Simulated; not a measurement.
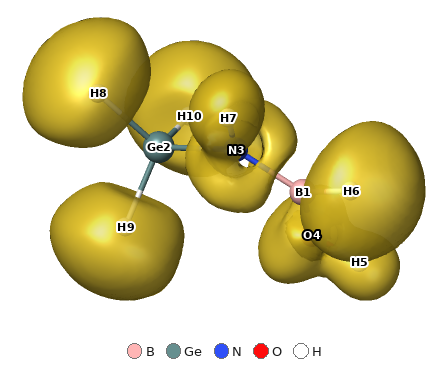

BGeH6NO (SMILES OB[NH][GeH3]). Isosurface of the ELF at 0.75 (yellow), seen at an oblique angle. Core shells and regions of very low density are left out.

Geometry: B3LYP-D3(BJ)/def2-SVP.

Computed with isolated molecule in a Gaussian basis; Kohn-Sham density functional theory, functional PBE0.

Input

```
basis:
  gaussian: {orbitals: def2-TZVPD}
crystal:
  periodic: [false, false, false]
  atoms:
    - {symbol: B, position_ang: [-2.523969, -1.176736, -2.092751]}
    - {symbol: Ge, position_ang: [-1.013573, -0.600506, 0.318430]}
    - {symbol: "N", position_ang: [-1.304897, -1.271546, -1.392584]}
    - {symbol: O, position_ang: [-3.570774, -0.545303, -1.470074]}
    - {symbol: H, position_ang: [-4.370919, -0.516302, -2.003520]}
    - {symbol: H, position_ang: [-2.636735, -1.640265, -3.208476]}
    - {symbol: H, position_ang: [-0.523895, -1.735826, -1.842052]}
    - {symbol: H, position_ang: [0.452911, -0.942236, 0.654507]}
    - {symbol: H, position_ang: [-1.960827, -1.275514, 1.327737]}
    - {symbol: H, position_ang: [-1.221312, 0.925296, 0.338712]}
hamiltonian: {xc: {name: PBE0}}
output: {forces: true, orbitals: {seedname: orbitals}}
```

Command:

```sh
dft run input.yaml --threads 2 --pin off --max-ram 4350MiB --events-out events.jsonl --progress --plain --runs-dir runs
```

**Describe the localisation domains.**

The ELF exceeds this value in four regions around hydrogen nuclei, one joined region spread over several atoms (H, N), in which their bonds and any lone pairs are merged and one joined region spread over several atoms (H, O), in which their bonds and any lone pairs are merged.

Values along some short contacts:
B–O (1.37 Å): the ELF peaks at about 0.90 between the atoms (a polar covalent bond). B–N (1.41 Å): the ELF peaks at about 0.95 between the atoms, as expected for a polar covalent bond.

Timing: the run behind this (10 atoms in its input) took 22 s of wall time on 2 threads of Intel Xeon at 2.5 GHz (Skylake/Cascade Lake). The host was shared, and the program was a development build.
